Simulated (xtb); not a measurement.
Si2NH7O3: frequency calculation (part 1 of 2)

The run: frequency calculation of Si2NH7O3 ((OH)3Si-NH-SiH3). Method and program: GFN2-xTB (xtb 6.7.1 later snapshot).

The geometry was optimised with GFN2-xTB.

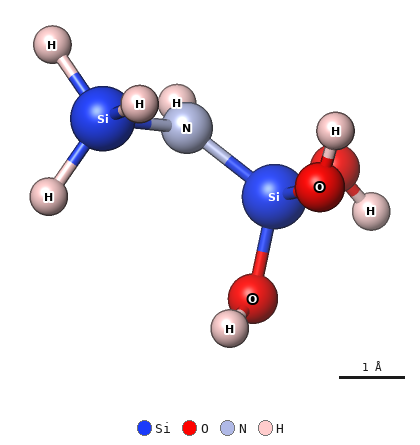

Figure 1. The input geometry (ball-and-stick view, seen at a tilt). Bond lengths as drawn: H–N 1.01 Å, H–O 0.95 Å, H–Si 1.46 to 1.47 Å, N–Si 1.72 to 1.73 Å and O–Si 1.62 to 1.63 Å.

## Input file (geom.xyz)
```
13
(OH)3Si-NH-SiH3
Si     0.19653400    -0.86066300    -0.54194000
O     -0.47523700    -1.79102600     0.61503900
O     -0.89351000    -0.81788600    -1.74630600
O      1.58493500    -1.43418100    -1.15631800
N      0.63439400     0.67226900     0.12697900
Si    -0.36313900     1.73671700     1.04313100
H     -0.00169500    -1.91248800     1.43226900
H     -1.81168700    -0.70654900    -1.51931100
H      1.53386300    -2.03088500    -1.89727800
H      1.46715700     1.06992400    -0.27105100
H     -0.93095200     0.97579500     2.15968000
H      0.52879500     2.80139300     1.50409200
H     -1.46947800     2.29758900     0.25100500
```

## File detailed.inp
```
$symmetry
   desy=0.3
$end
```

Run on 1 thread of Arm Neoverse V2, 24 GiB of memory available, shared host.

Command:
```bash
xtb geom.xyz --hess -c 0 --uhf 0 -I detailed.inp | tee geom.out
```

## The program's output
```
* xtb version 6.7.1
   ID    Z sym.   atoms
    1   14 Si     1, 6
    2    8 O      2-4
    3    7 N      5
    4    1 H      7-13

           -------------------------------------------------
          |                Calculation Setup                |
           -------------------------------------------------

          program call               : xtb geom.xyz --hess -c 0 --uhf 0 -I detailed.inp
          coordinate file            : geom.xyz
          omp threads                :                     1

           -------------------------------------------------
          |                 G F N 2 - x T B                 |
           -------------------------------------------------

      * Hamiltonian:
        H0-scaling (s, p, d)           1.850000    2.230000    2.230000
        zeta-weighting                 0.500000
      * Dispersion:
        s8                             2.700000
        a1                             0.520000
        a2                             5.000000
        s9                             5.000000
      * Repulsion:
        kExp                           1.500000    1.000000
        rExp                           1.000000
      * Coulomb:
        alpha                          2.000000
        third order                    shell-resolved
        anisotropic                    true
        a3                             3.000000
        a5                             4.000000
        cn-shift                       1.200000
        cn-exp                         4.000000
        max-rad                        5.000000

          ...................................................
          :                      SETUP                      :
          :.................................................:
          :  # basis functions                  43          :
          :  # atomic orbitals                  41          :
          :  # shells                           21          :
          :  # electrons                        38          :
          :  max. iterations                   250          :
          :  Hamiltonian                  GFN2-xTB          :
          :  restarted?                      false          :
          :  GBSA solvation                  false          :
          :  PC potential                    false          :
          :  electronic temp.          300.0000000     K    :
          :  accuracy                    1.0000000          :
          :  -> integral cutoff          0.2500000E+02      :
          :  -> integral neglect         0.1000000E-07      :
          :  -> SCF convergence          0.1000000E-05 Eh   :
          :  -> wf. convergence          0.1000000E-03 e    :
          :  Broyden damping             0.4000000          :
          :  net charge                          0          :
          :  unpaired electrons                  0          :
          ...................................................

 iter      E             dE          RMSdq      gap      omega  full diag
   1    -22.4540963 -0.224541E+02  0.639E+00    5.61       0.0  T
   2    -22.5079760 -0.538797E-01  0.348E+00    5.19       1.0  T
   3    -22.5123728 -0.439688E-02  0.149E+00    5.66       1.0  T
   4    -22.5127561 -0.383232E-03  0.719E-01    5.52       1.0  T
   5    -22.5125353  0.220798E-03  0.380E-01    5.63       1.0  T
   6    -22.5131363 -0.601049E-03  0.155E-01    5.57       1.0  T
   7    -22.5131947 -0.583956E-04  0.531E-02    5.55       1.0  T
   8    -22.5131959 -0.118045E-05  0.199E-02    5.55       1.4  T
   9    -22.5131962 -0.337193E-06  0.128E-02    5.55       2.2  T
  10    -22.5131970 -0.779348E-06  0.375E-03    5.55       7.4  T
  11    -22.5131970 -0.832123E-08  0.118E-03    5.55      23.5  T
  12    -22.5131970 -0.462997E-08  0.540E-04    5.55      51.3  T
  13    -22.5131970 -0.180861E-08  0.861E-05    5.55     322.0  T

   *** convergence criteria satisfied after 13 iterations ***

         #    Occupation            Energy/Eh            Energy/eV
      -------------------------------------------------------------
         1        2.0000           -0.7995125             -21.7558
       ...           ...                  ...                  ...
        13        2.0000           -0.4650453             -12.6545
        14        2.0000           -0.4592752             -12.4975
        15        2.0000           -0.4525706             -12.3151
        16        2.0000           -0.4324960             -11.7688
        17        2.0000           -0.4233823             -11.5208
        18        2.0000           -0.4135609             -11.2536
        19        2.0000           -0.3744425             -10.1891 (HOMO)
        20                         -0.1705386              -4.6406 (LUMO)
        21                         -0.1588199              -4.3217
        22                         -0.1538965              -4.1877
        23                         -0.0790853              -2.1520
        24                         -0.0595195              -1.6196
       ...                                ...                  ...
        41                          0.9008427              24.5132
      -------------------------------------------------------------
                  HL-Gap            0.2039039 Eh            5.5485 eV
             Fermi-level           -0.2724906 Eh           -7.4148 eV

 SCC (total)                   0 d,  0 h,  0 min,  0.007 sec
 SCC setup                      ...        0 min,  0.000 sec (  0.944%)
 Dispersion                     ...        0 min,  0.000 sec (  0.566%)
 classical contributions        ...        0 min,  0.000 sec (  0.115%)
 integral evaluation            ...        0 min,  0.001 sec ( 13.210%)
 iterations                     ...        0 min,  0.004 sec ( 59.073%)
 molecular gradient             ...        0 min,  0.002 sec ( 25.036%)
 printout                       ...        0 min,  0.000 sec (  0.913%)

         :::::::::::::::::::::::::::::::::::::::::::::::::::::
         ::                     SUMMARY                     ::
         :::::::::::::::::::::::::::::::::::::::::::::::::::::
         :: total energy             -22.341398701250 Eh    ::
         :: gradient norm              0.000116138874 Eh/a0 ::
         :: HOMO-LUMO gap              5.548508426697 eV    ::
         ::.................................................::
         :: SCC energy               -22.513177114631 Eh    ::
         :: -> isotropic ES            0.117149694978 Eh    ::
         :: -> anisotropic ES         -0.001550724882 Eh    ::
         :: -> anisotropic XC          0.000767125948 Eh    ::
         :: -> dispersion             -0.009222976041 Eh    ::
         :: repulsion energy           0.171778413380 Eh    ::
         :: add. restraining           0.000000000000 Eh    ::
         :: total charge              -0.000000000000 e     ::
         :::::::::::::::::::::::::::::::::::::::::::::::::::::

           -------------------------------------------------
          |                Numerical Hessian                |
           -------------------------------------------------
step length          :   0.00500
SCC accuracy         :   0.30000
Hessian scale factor :   1.00000
frozen atoms in %    :   0.00000    0
RMS gradient         :   0.00012
estimated CPU  time      0.01 min

writing file <hessian>, containing the non-mass-weighted Hessian matrix in atomic units (Eₕ/Bohr²).

 projected vibrational frequencies (cm⁻¹)
eigval :       -0.00    -0.00     0.00     0.00     0.00     0.00
eigval :       34.68    84.56   115.83   140.46   200.02   222.95
eigval :      268.50   284.19   293.04   307.39   343.03   351.68
eigval :      578.94   583.96   709.86   753.83   794.74   809.19
eigval :      828.19   845.43   849.07   878.26   938.55   956.55
eigval :     1009.87  1205.90  2170.77  2230.70  2248.75  3511.26
eigval :     3691.39  3701.63  3703.04
           -------------------------------------------------
          |                Property Printout                |
           -------------------------------------------------

    * Orbital Energies and Occupations

         #    Occupation            Energy/Eh            Energy/eV
      -------------------------------------------------------------
         1        2.0000           -0.7995123             -21.7558
       ...           ...                  ...                  ...
         7        2.0000           -0.5636123             -15.3367
         8        2.0000           -0.5458064             -14.8521
         9        2.0000           -0.5190455             -14.1239
        10        2.0000           -0.4969336             -13.5223
        11        2.0000           -0.4839065             -13.1678
        12        2.0000           -0.4707490             -12.8097
        13        2.0000           -0.4650455             -12.6545
        14        2.0000           -0.4592751             -12.4975
        15        2.0000           -0.4525707             -12.3151
        16        2.0000           -0.4324958             -11.7688
        17        2.0000           -0.4233819             -11.5208
        18        2.0000           -0.4135604             -11.2536
        19        2.0000           -0.3744424             -10.1891 (HOMO)
        20                         -0.1705380              -4.6406 (LUMO)
        21                         -0.1588193              -4.3217
        22                         -0.1538959              -4.1877
        23                         -0.0790848              -2.1520
        24                         -0.0595192              -1.6196
        25                         -0.0554771              -1.5096
        26                         -0.0212505              -0.5783
        27                         -0.0121223              -0.3299
        28                          0.0523125               1.4235
        29                          0.1255736               3.4170
        30                          0.1340956               3.6489
       ...                                ...                  ...
        41                          0.9008430              24.5132
      -------------------------------------------------------------
                  HL-Gap            0.2039044 Eh            5.5485 eV
             Fermi-level           -0.2724902 Eh           -7.4148 eV
```
